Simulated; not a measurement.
# Ti2O2F3: from the start to rest

The start is Ti2O2F3, a known structure type filled with other elements, at an estimated volume. Where does it settle when we relax the atoms in a fixed cell, and what is it like there?

Program: an electronic-structure code. Level of theory: DFT, PBE, with U_eff = 6.12 eV on Ti d, collinear spin, plane waves, PAW. These are calculated values, not measurements.

## 1. The system as given

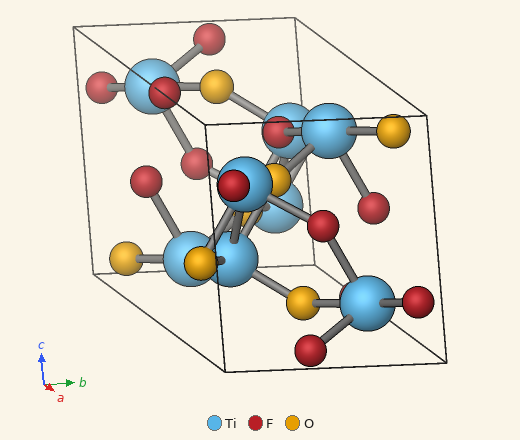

Viewed slightly off an axis; titanium blue, fluorine red, oxygen amber. The cell drawn here is the conventional one.

Symmetry: C2/c, No. 15, monoclinic system. The conventional cell has a = 12.917 Å, b = 5.142 Å, c = 5.684 Å, α = 90.00°, β = 110.21°, γ = 90.00°. Ti (site symmetry 1) has 3 O at 1.95 to 2.05 Å and 3 F at 2.06 to 2.11 Å as nearest neighbours. Around F (site symmetry 1) lie 2 Ti at 2.06 to 2.11 Å. F (site symmetry 2) has 2 Ti at 2.09 Å as nearest neighbours. Around O (site symmetry 1) lie 3 Ti at 1.95 to 2.05 Å.

Its coordinates follow in the input file.

The first density is read from a saved solution for the starting cell.

## 2. The relaxation

input.yaml reads:

```yaml
crystal:
  lattice:
    - [0.0, 5.14182375, 0.0]
    - [5.68360333, 0.0, 0.0]
    - [-2.23139843, 2.57091187, -6.06087575]
  atoms:
    - { symbol: Ti, position: [0.59527, 0.31286, 0.31855] }
    - { symbol: Ti, position: [0.91382, 0.18714, 0.68145] }
    - { symbol: Ti, position: [0.40473, 0.68714, 0.68145] }
    - { symbol: Ti, position: [0.08618, 0.81286, 0.31855] }
    - { symbol: F, position: [0.44814, 0.97005, 0.20542] }
    - { symbol: F, position: [0.65356, 0.52995, 0.79458] }
    - { symbol: F, position: [0.55186, 0.02995, 0.79458] }
    - { symbol: F, position: [0.34644, 0.47005, 0.20542] }
    - { symbol: F, position: [0.8935, 0.25, 0.0] }
    - { symbol: F, position: [0.1065, 0.75, 0.0] }
    - { symbol: O, position: [0.24393, 0.35909, 0.59814] }
    - { symbol: O, position: [0.84207, 0.14091, 0.40186] }
    - { symbol: O, position: [0.75607, 0.64091, 0.40186] }
    - { symbol: O, position: [0.15793, 0.85909, 0.59814] }
  symmetry: { detect: false, time_reversal: true }
kpoints:
  mp_grid: { grid: [4, 4, 4], shift: [0, 0, 0] }
magnetization:
  spin_polarized: true
scf:
  occupations: { method: cold, width: 0.1325 }
  lower_state_search: "off"
hamiltonian:
  pseudopotentials: { kind: paw }
  xc: pbe
  hubbard:
    projectors: all-electron-ortho-atomic
    sites: [{ species: Ti, l: d, u_eff: 6.12 }]
basis:
  ecutwfc: 420
  fft_grid_basis: typed
relax:
  max_steps: 60
  f_tol: 0.03
output:
  forces: true
  stress: true
  eigenvalues: true
  bader: true
  populations: true
  elf: true
  write_potential: true
  volumetric_format: npy
  dos:
    e_range: [-12, 8]
    de: 0.05
    projected: { site_lists: { F: [F], O: [O], Ti: [Ti] } }
  write_density: true
checkpoint:
  read: saved_state
```

Launch:

```bash
> dft run input.yaml --threads 2 --pin off --max-ram 4096MiB --backend cpu --events-out ev --progress --plain --runs-dir out
```

Standard output, cut to the lines that bear on the results:

```text
Warning: output.stress: scf.convergence.dr2_threshold = 1e-7 eV (the SCF's general default) is looser than the 1.4e-9 eV advised for a printed stress (1e-10 eV for each atom of the cell: 14). What an SCF threshold leaves in a stress goes as its square root, and in the free energy as the [...]
Warning: checkpoint.read: basis.xc_grid differs: saved 1, current 2 (points along each axis for each point of the dense box; where the key is left out runs that use forces, runs that use the stress, dielectric runs by a finite field, finite-displacement phonons, runs of [...]
Warning: RAYON_NUM_THREADS=2 ignored (pool sized by the plan → 2); use --threads N
Ti: projections on atomic orbitals take those of the free atom [Ne] 3s2 3p6 3d2 4s2, of charge +0.00 (hamiltonian.pseudopotentials.projection_atoms); the dataset's partial waves leave at most 4.1e-7 of an orbital's norm unspanned inside its sphere
F: projections on atomic orbitals take those of the free atom [He] 2s2 2p5, of charge +0.00 (hamiltonian.pseudopotentials.projection_atoms); the dataset's partial waves leave at most 1.6e-8 of an orbital's norm unspanned inside its sphere
O: projections on atomic orbitals take those of the free atom [He] 2s2 2p4, of charge +0.00 (hamiltonian.pseudopotentials.projection_atoms); the dataset's partial waves leave at most 1.9e-8 of an orbital's norm unspanned inside its sphere
band count auto-derived: 75 (N_el = 114.0; filled up to band 57; 71 by the electrons, moments and atoms)
the start keeps a symmetry that the run doesn't impose, so 14 atoms are moved at random by 1.00e-2 Å, to let the relaxation leave a saddle point. relax.escape_saddle: false keeps them in place
[...]
Pseudopotentials: kind: paw
Pseudopotential: Ti, paw, valence charge 12, recommended cutoff 420 eV (normal), Ti.paw
Pseudopotential: F, paw, valence charge 7, recommended cutoff 420 eV (normal), F.paw
Pseudopotential: O, paw, valence charge 6, recommended cutoff 420 eV (normal), O.paw
Functional definition: PBE
[...]
Crystal: 14 atoms, lattice volume = 177.124 Å³
Basis set: ecut = 420 eV, 3463 PW (Γ), exchange–correlation on 72×80×96 points (8 copies of the dense FFT grid, shifted against one another)
Bands: 75, of which v1, the nominal top of the filled ones, is band 57 counted from 1 (56 counted from 0)
Symmetry: 1 space group operations
k-points: 36 of 64 (time reversal used)
[...]
SCF iter   1: F=—  HF=-17116.794972 eV  |F-HF|=—  |Δ(HF+E_count)|=         —  Δρ=6.15e-3 (↑6.15e-3 ↓5.34e-3)  dr2=1.30e-2  dr2_m=5.66e-3  M=2.000 μB ∫|m|=2.965 μB  β_m=0.30  ethr=1.14e-5  ⟨swp⟩=1.5  Hψ=27379  notcnv=0
[...]
spin=Collinear: Resta preconditioning applied to the charge; magnetization (m = ρ↑ − ρ↓) channel mixes plain (no charge-response kernel on spin).
[...]
spin=Collinear: Resta preconditioning applied to the charge; magnetization (m = ρ↑ − ρ↓) channel mixes plain (no charge-response kernel on spin).
[...]
SCF iter  19: F=—  HF=-17117.165149 eV  |F-HF|=—  |Δ(HF+E_count)|=   8.07e-6  S|Δr|=    0.00e0  Δρ=3.88e-5 (↑3.88e-5 ↓1.57e-5)  dr2=3.85e-6  dr2_m=5.28e-7  M=2.000 μB ∫|m|=2.902 μB  β_m=1.00  ethr=4.06e-9  ⟨swp⟩=3.0  Hψ=9875  notcnv=0  defer=975
```

## 3. The log goes on

The log, continued, cut to the lines that bear on the results:

```text
SCF iter  20: F=—  HF=-17117.165155 eV  |F-HF|=—  |Δ(HF+E_count)|=   6.09e-6  S|Δr|=    0.00e0  Δρ=2.93e-5 (↑2.93e-5 ↓1.81e-5)  dr2=2.59e-6  dr2_m=2.93e-7  M=2.000 μB ∫|m|=2.901 μB  β_m=1.00  ethr=3.38e-9  ⟨swp⟩=3.0  Hψ=9918  notcnv=0  defer=975
[...]
relax step   1: F+E_penalty+E_count = -17117.16517545 eV  Δ(F+E_penalty+E_count) = +0.000e0 eV  max|allowed force component| = 2.871e0 eV/Å  Δτ_max = 0.0000 Å  (30 SCF iters, accepted)
[...]
relax step   3: F+E_penalty+E_count = -17119.27701733 eV  Δ(F+E_penalty+E_count) = -3.585e-1 eV  max|allowed force component| = 1.211e0 eV/Å  Δτ_max = 0.1924 Å  (25 SCF iters, dr2 threshold 1.00e-4 eV, accepted)
[...]
relax step   5: F+E_penalty+E_count = -17119.61179293 eV  Δ(F+E_penalty+E_count) = -1.826e-2 eV  max|allowed force component| = 1.299e0 eV/Å  Δτ_max = 0.1572 Å  (44 SCF iters, dr2 threshold 4.00e-5 eV, accepted)
[...]
relax step   7: F+E_penalty+E_count = -17119.74608229 eV  Δ(F+E_penalty+E_count) = -2.071e-2 eV  max|allowed force component| = 2.910e-1 eV/Å  Δτ_max = 0.0162 Å  (21 SCF iters, dr2 threshold 1.14e-5 eV, accepted)
[...]
relax step   9: F+E_penalty+E_count = -17119.82557111 eV  Δ(F+E_penalty+E_count) = -2.248e-2 eV  max|allowed force component| = 2.013e-1 eV/Å  Δτ_max = 0.0343 Å  (13 SCF iters, dr2 threshold 3.87e-5 eV, accepted)
relax step  10: F+E_penalty+E_count = -17119.82820913 eV  Δ(F+E_penalty+E_count) = -2.638e-3 eV  max|allowed force component| = 1.253e-1 eV/Å  Δτ_max = 0.0429 Å  (15 SCF iters, dr2 threshold 2.59e-5 eV, accepted)
relax step  11: F+E_penalty+E_count = -17119.83633208 eV  Δ(F+E_penalty+E_count) = -8.123e-3 eV  max|allowed force component| = 4.423e-2 eV/Å  Δτ_max = 0.0227 Å  (13 SCF iters, dr2 threshold 6.07e-6 eV, accepted)
```

(Continued in part 2 of 2.)

Timing: the run behind this (14 atoms in its input) needed 42 min (wall time) on 2 threads of Arm Neoverse V1, with a peak memory of 1.1 GiB. The host was shared, so the time is rough. The program was a development build.
